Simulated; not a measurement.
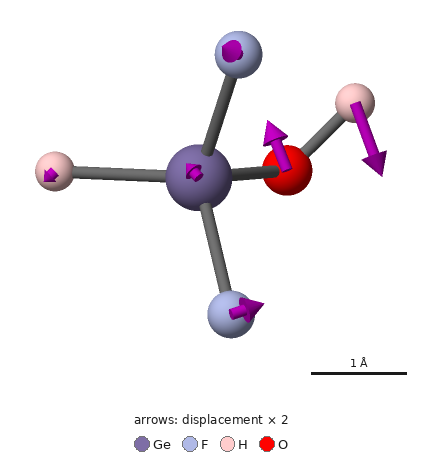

This is a relaxation of GeH₂OF₂. The starting structure is drawn; purple arrows show the displacements, 2 times their true length. The two geometries are superimposed by the best rigid fit.

A ball-and-stick model, seen from a free direction.

The run prepares the start of a later molecular dynamics calculation, from a guessed geometry.

Theory: RKS revPBE-D4/def2-SVP.

The input:
```yaml
crystal:
  periodic: [false, false, false]
  atoms:
    - { symbol: Ge, position_ang: [0.0, 0.0, 0.0] }
    - { symbol: F, position_ang: [0.0, 0.0, 1.68] }
    - { symbol: H, position_ang: [1.4616, 0.0, -0.5162] }
    - { symbol: F, position_ang: [-0.7913, 1.3709, -0.5594] }
    - { symbol: O, position_ang: [-0.8337, -1.4443, -0.5894] }
    - { symbol: H, position_ang: [-1.2883, -1.91, 0.183] }
basis:
  gaussian: { orbitals: def2-SVP }
hamiltonian:
  xc: revpbe
  dispersion: d4
relax:
  f_tol: 0.02
  max_steps: 40
```

Command:
```bash
dft run input.yaml --threads 1 --pin off --max-ram 2048MiB --backend cpu --events-out ev --progress --plain --runs-dir out
```

Which element moves most?

Answer. Hydrogen: up to 0.42 Å, against 0.29 Å for oxygen.

Describe the change and its energy.

Answer. Over 7 geometry steps the energy falls by 24.2 kJ/mol. The largest force component goes from 2.5 to 0.0088 eV/Å. The atom that moves furthest after the best rigid fit is H6 (0.42 Å). By element the largest moves are H 0.42 Å, O 0.29 Å, F 0.20 Å, Ge 0.11 Å. Among the contacts that change: Ge1–F2 1.680 → 1.753 Å, O5–H6 1.010 → 0.977 Å, Ge1–H3 1.550 → 1.534 Å, Ge1–O5 1.769 → 1.773 Å. Among the angles between lasting bonds that change: F2–Ge1–F4 109.5° → 103.5°, F2–Ge1–H3 109.5° → 111.9°. Among other motions, groups turn about Ge1–O5 by about 50°.

Timing: the revPBE-D4/def2-SVP relaxation behind this (6 atoms in its input) took 15 s of wall time on one thread of Intel Xeon 6975P-C (Granite Rapids), with a peak memory of 0.14 GiB. The host was shared, so the time is rough. The program was a development build.
